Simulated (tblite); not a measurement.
**C4H3BF2O: geometry relaxation**

System: C4H3BF2O, SMILES C#CC(=O)CB(F)F.
Method: GFN2-xTB geometry optimisation, gas phase (tblite 0.8.0).

It belongs to a series of runs on one base structure; here: constitutional isomer.

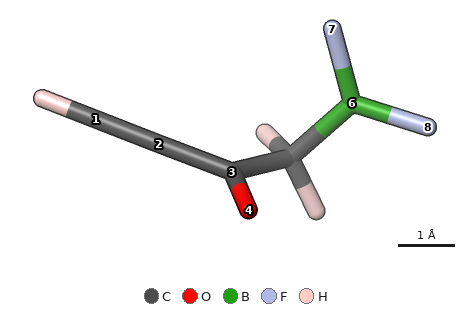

Fig. 1: The input geometry (stick view, seen at a tilt; atoms are numbered from 1 in the order of the input).

## The input
```
{"job": {"kind": "relax", "xc": "GFN2-xTB", "basis": "xTB"}, "charge": 0, "multiplicity": 1}
C      2.723400     0.151900     0.705500
C      1.633300     0.409500     0.215600
C      0.362200     0.698900    -0.344900
O      0.045600     1.908000    -0.598000
C     -0.610600    -0.400700    -0.663300
B     -1.869000    -0.348300     0.305000
F     -1.680000    -0.519800     1.726400
F     -3.184900    -0.140800    -0.222000
H      3.664900    -0.068300     1.130000
H     -0.956200    -0.295300    -1.717400
H     -0.123100    -1.392300    -0.562900
```

The first line tells a small driver script what to run in tblite; the rest is the geometry in Å.

Run as:
```bash
OMP_NUM_THREADS=1 python <driver script> task.json out
```

## What the program printed
```
step      E/eV     max force
  0    -675.73175    4.611
  1    -676.09354    5.169
  2    -676.33893    4.128
  3    -676.37982    3.044
  4    -676.48506    0.598
  5    -676.50708    0.398
  6    -676.51937    0.359
  7    -676.52386    0.179
  8    -676.52610    0.159
  9    -676.52837    0.161
 10    -676.52981    0.136
 11    -676.53105    0.121
 12    -676.53194    0.097
 13    -676.53263    0.075
 14    -676.53313    0.073
 15    -676.53353    0.058
 16    -676.53393    0.083
 17    -676.53443    0.102
 18    -676.53514    0.108
 19    -676.53599    0.096
 20    -676.53676    0.075
 21    -676.53740    0.067
 22    -676.53803    0.075
 23    -676.53877    0.075
 24    -676.53957    0.089
 25    -676.54027    0.088
 26    -676.54077    0.068
 27    -676.54113    0.054
 28    -676.54143    0.054
 29    -676.54166    0.055
 30    -676.54186    0.043
 31    -676.54213    0.056
 32    -676.54252    0.072
 33    -676.54295    0.072
 34    -676.54329    0.052
 35    -676.54355    0.040
 36    -676.54385    0.051
 37    -676.54431    0.080
 38    -676.54484    0.088
 39    -676.54527    0.057
 40    -676.54558    0.043
 41    -676.54591    0.069
 42    -676.54639    0.090
 43    -676.54710    0.110
 44    -676.54808    0.107
 45    -676.54950    0.093
 46    -676.55164    0.117
 47    -676.55460    0.191
 48    -676.55558    0.426
 49    -676.56100    0.305
 50    -676.56437    0.306
 51    -676.56661    0.140
 52    -676.56804    0.070
 53    -676.56858    0.070
 54    -676.56898    0.088
 55    -676.56932    0.069
 56    -676.57028    0.046
 57    -676.57044    0.036
 58    -676.57061    0.032
 59    -676.57075    0.037
 60    -676.57102    0.056
 61    -676.57136    0.065
 62    -676.57181    0.053
 63    -676.57217    0.042
 64    -676.57241    0.036
 65    -676.57257    0.042
 66    -676.57274    0.042
 67    -676.57290    0.034
 68    -676.57301    0.029
 69    -676.57310    0.029
 70    -676.57321    0.033
 71    -676.57333    0.029
 72    -676.57341    0.021
 73    -676.57345    0.015
 74    -676.57348    0.026
 75    -676.57350    0.014
 76    -676.57352    0.012
 77    -676.57354    0.006
```

## Trajectory as extended XYZ (Å, eV, eV/Å), 9 of the 78 frames kept, from step=0 to step=77
```
11
Properties=species:S:1:pos:R:3:forces:R:3 step=0 energy=-675.73175
C     2.7234    0.1519    0.7055   -1.7180   0.3980  -0.7650
C     1.6333    0.4095    0.2156    1.7130  -0.8760   0.8920
C     0.3622    0.6989   -0.3449   -1.0230   4.3880  -0.9820
O     0.0456    1.9080   -0.5980    1.0470  -3.6660   0.7860
C    -0.6106   -0.4007   -0.6633   -0.2730  -0.9140  -0.2670
B    -1.8690   -0.3483    0.3050   -1.9610   0.1410   1.5740
F    -1.6800   -0.5198    1.7264   -0.8990   0.4620  -3.5330
F    -3.1849   -0.1408   -0.2220    3.1520  -0.5780   1.7530
H     3.6649   -0.0683    1.1300   -0.1710   0.0920  -0.0940
H    -0.9562   -0.2953   -1.7174    0.2520   0.0750   0.6570
H    -0.1231   -1.3923   -0.5629   -0.1180   0.4760  -0.0220
11
Properties=species:S:1:pos:R:3:forces:R:3 step=10 energy=-676.52981
C     2.6914    0.1537    0.6940    0.0080  -0.0270   0.0170
C     1.6061    0.3590    0.2225   -0.0460   0.0250   0.0050
C     0.3497    0.7413   -0.3600   -0.0780   0.0590  -0.0410
O     0.0725    1.8910   -0.5952    0.0590  -0.0510  -0.0100
C    -0.6013   -0.4111   -0.6613   -0.1260  -0.0130   0.0490
B    -1.8606   -0.3493    0.3099    0.0080  -0.0250   0.0090
F    -1.7578   -0.4996    1.6117    0.0350  -0.0060  -0.0020
F    -3.0882   -0.1627   -0.1159    0.0420   0.0030  -0.0140
H     3.6312   -0.0599    1.1126    0.0070  -0.0270   0.0030
H    -0.9452   -0.2887   -1.6901    0.0330  -0.0390   0.0090
H    -0.0924   -1.3710   -0.5542    0.0590   0.1010  -0.0250
11
Properties=species:S:1:pos:R:3:forces:R:3 step=19 energy=-676.53599
C     2.6693    0.1342    0.6995   -0.0240   0.0160   0.0010
C     1.5840    0.3695    0.2413   -0.0100   0.0710  -0.0020
C     0.3401    0.7625   -0.3640   -0.0370  -0.0280  -0.0840
O     0.0806    1.9072   -0.6323    0.0200  -0.0030   0.0090
C    -0.6008   -0.4016   -0.6600   -0.0580  -0.0480   0.0030
B    -1.8547   -0.3614    0.3146    0.0450   0.0370   0.0110
F    -1.7395   -0.5124    1.6151   -0.0080  -0.0230   0.0080
F    -3.0821   -0.1632   -0.1069    0.0410  -0.0220   0.0180
H     3.6121   -0.0869    1.1073   -0.0050  -0.0440   0.0170
H    -0.9526   -0.3084   -1.6890    0.0520   0.0450   0.0090
H    -0.0509   -1.3368   -0.5514   -0.0150  -0.0030   0.0090
11
Properties=species:S:1:pos:R:3:forces:R:3 step=29 energy=-676.54166
C     2.6302    0.1193    0.7128   -0.0060  -0.0040  -0.0020
C     1.5627    0.4182    0.2502    0.0110   0.0240  -0.0210
C     0.3327    0.7970   -0.3902    0.0080  -0.0510  -0.0200
O     0.0688    1.9271   -0.7075    0.0160   0.0040   0.0150
C    -0.5898   -0.3895   -0.6600   -0.0070  -0.0070  -0.0100
B    -1.8276   -0.3676    0.3309    0.0000   0.0060  -0.0080
F    -1.7027   -0.5496    1.6269    0.0120  -0.0040  -0.0120
F    -3.0591   -0.1735   -0.0782   -0.0130   0.0020   0.0260
H     3.5582   -0.1578    1.1211   -0.0130   0.0080   0.0320
H    -0.9416   -0.3050   -1.6888   -0.0220   0.0020   0.0070
H    -0.0264   -1.3159   -0.5432    0.0150   0.0200  -0.0070
11
Properties=species:S:1:pos:R:3:forces:R:3 step=38 energy=-676.54484
C     2.6021    0.1064    0.7289   -0.0050   0.0090   0.0200
C     1.5660    0.4341    0.2178   -0.0590   0.0070   0.0150
C     0.3366    0.8120   -0.4253   -0.0110  -0.0720  -0.0500
O     0.0686    1.9378   -0.7508    0.0240   0.0510   0.0040
C    -0.5889   -0.3786   -0.6748   -0.0120  -0.0190   0.0100
B    -1.8061   -0.3698    0.3444    0.0160  -0.0220  -0.0140
F    -1.6513   -0.5818    1.6329    0.0290   0.0090  -0.0080
F    -3.0493   -0.1735   -0.0272    0.0160   0.0140   0.0000
H     3.5023   -0.1836    1.1866    0.0170   0.0090   0.0000
H    -0.9646   -0.3045   -1.6973    0.0130   0.0180   0.0510
H    -0.0099   -1.2959   -0.5612   -0.0280  -0.0050  -0.0280
11
Properties=species:S:1:pos:R:3:forces:R:3 step=48 energy=-676.55558
C     2.3957    0.1031    0.8992   -0.1810   0.0620  -0.2000
C     1.4899    0.4475    0.1856    0.2200  -0.0860   0.3550
C     0.3457    0.8279   -0.5906   -0.0020  -0.1060  -0.1880
O     0.1577    1.9318   -1.0285   -0.0500  -0.0750   0.0130
C    -0.6066   -0.3534   -0.7920   -0.1390  -0.0250   0.0350
B    -1.6314   -0.4025    0.4207   -0.0360   0.0290   0.0020
F    -1.2589   -0.7215    1.6453   -0.1270   0.0570  -0.1730
F    -2.9080   -0.1174    0.2730    0.1860  -0.0650   0.1300
H     3.1981   -0.2118    1.5000    0.0250   0.0320  -0.0010
H    -1.1553   -0.2219   -1.7305    0.1700   0.0000   0.1160
H    -0.0216   -1.2792   -0.8081   -0.0660   0.1760  -0.0900
11
Properties=species:S:1:pos:R:3:forces:R:3 step=58 energy=-676.57061
C     2.3735    0.1130    0.9373   -0.0030   0.0250   0.0180
C     1.4504    0.4244    0.2351    0.0120  -0.0160  -0.0050
C     0.3496    0.7899   -0.6133    0.0020   0.0080  -0.0110
O     0.2023    1.8845   -1.0890    0.0230  -0.0110  -0.0110
C    -0.6330   -0.3588   -0.8244   -0.0070   0.0040  -0.0010
B    -1.6016   -0.4087    0.4282   -0.0110  -0.0070  -0.0020
F    -1.1802   -0.7313    1.6321   -0.0050  -0.0160  -0.0120
F    -2.8746   -0.0968    0.3621    0.0040  -0.0150  -0.0010
H     3.1737   -0.1540    1.5641    0.0040  -0.0030  -0.0120
H    -1.1893   -0.1737   -1.7430   -0.0080   0.0150   0.0110
H    -0.0654   -1.2857   -0.9152   -0.0120   0.0150   0.0260
11
Properties=species:S:1:pos:R:3:forces:R:3 step=67 energy=-676.57290
C     2.3695    0.1308    0.9557   -0.0050  -0.0090  -0.0090
C     1.4485    0.4137    0.2389    0.0030   0.0140  -0.0080
C     0.3634    0.7837   -0.6287   -0.0120   0.0080  -0.0020
O     0.2532    1.8685   -1.1360    0.0200   0.0000   0.0000
C    -0.6475   -0.3415   -0.8264    0.0010  -0.0180  -0.0080
B    -1.6032   -0.4121    0.4347   -0.0020  -0.0200  -0.0030
F    -1.1634   -0.7699    1.6222   -0.0170   0.0060   0.0020
F    -2.8808   -0.1142    0.3933    0.0270  -0.0010  -0.0090
H     3.1679   -0.1344    1.5855   -0.0010   0.0060   0.0050
H    -1.2075   -0.1450   -1.7409   -0.0060   0.0130   0.0310
H    -0.0945   -1.2769   -0.9242   -0.0070   0.0000   0.0000
11
Properties=species:S:1:pos:R:3:forces:R:3 step=77 energy=-676.57354
C     2.3556    0.1328    0.9678    0.0010   0.0040   0.0050
C     1.4460    0.4144    0.2362    0.0000   0.0020  -0.0030
C     0.3709    0.7808   -0.6447   -0.0040   0.0050  -0.0010
O     0.2788    1.8575   -1.1724    0.0040  -0.0020   0.0000
C    -0.6524   -0.3351   -0.8296    0.0020  -0.0030  -0.0040
B    -1.5896   -0.4201    0.4434   -0.0040  -0.0020  -0.0010
F    -1.1430   -0.7923    1.6235   -0.0040   0.0010   0.0030
F    -2.8662   -0.1173    0.4146    0.0010   0.0000   0.0020
H     3.1437   -0.1231    1.6141    0.0030  -0.0030  -0.0010
H    -1.2306   -0.1223   -1.7285   -0.0010  -0.0010   0.0040
H    -0.1077   -1.2726   -0.9504    0.0010  -0.0010  -0.0040
```

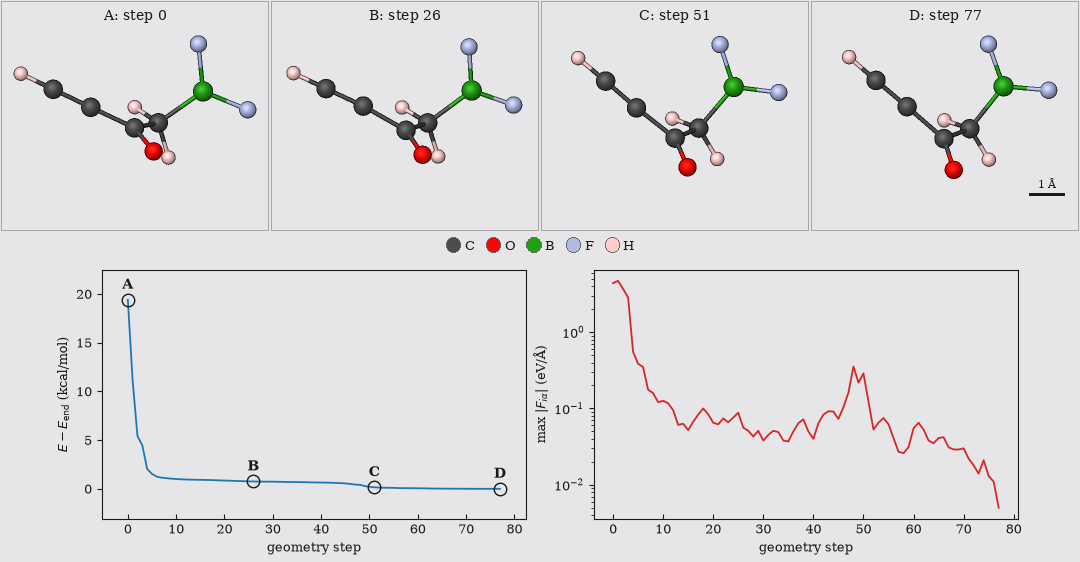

Fig. 2: Frames of the relaxation (ball-and-stick view, seen at a tilt) above the curves, on which the letters mark them (steps are counted from 0).

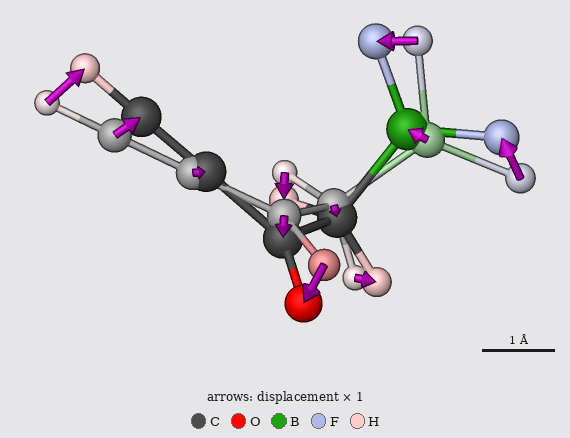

Fig. 3: Start (faint) and end (solid) with the displacements as pink arrows, at true length (ball-and-stick view, seen at a tilt). The two geometries are laid on each other by the best rigid fit. The largest moves after the best rigid fit, 0.72 Å, are those of F8 and H9. Largest moves by element: H 0.72 Å, F 0.71 Å, O 0.65 Å, C 0.45 Å, B 0.32 Å. Distances before and after: B6–F7 1.444 → 1.316 Å, B6–F8 1.433 → 1.312 Å, C3–O4 1.275 → 1.203 Å, C5–H10 1.114 → 1.090 Å. Among the angles that change: C2–C3–C5 121.0° → 112.9°, F7–B6–F8 120.0° → 114.5°, C2–C3–O4 119.6° → 123.7°. Over 77 geometry steps the energy falls by 19.4 kcal/mol. Largest force component: 4.4 eV/Å at the start, 0.005 eV/Å at the end. (Atoms are counted from 1 in the order of the input.)

## Key numbers

| quantity | value |
| --- | --- |
| outcome | converged |
| total energy | −676.5735 eV |
| hardware | 1 CPU thread, shared host |
| wall time | 0.6 s |
| peak memory | 0.18 GiB |

Hardware used: one thread of Arm Neoverse N1. The machine was shared with other jobs.
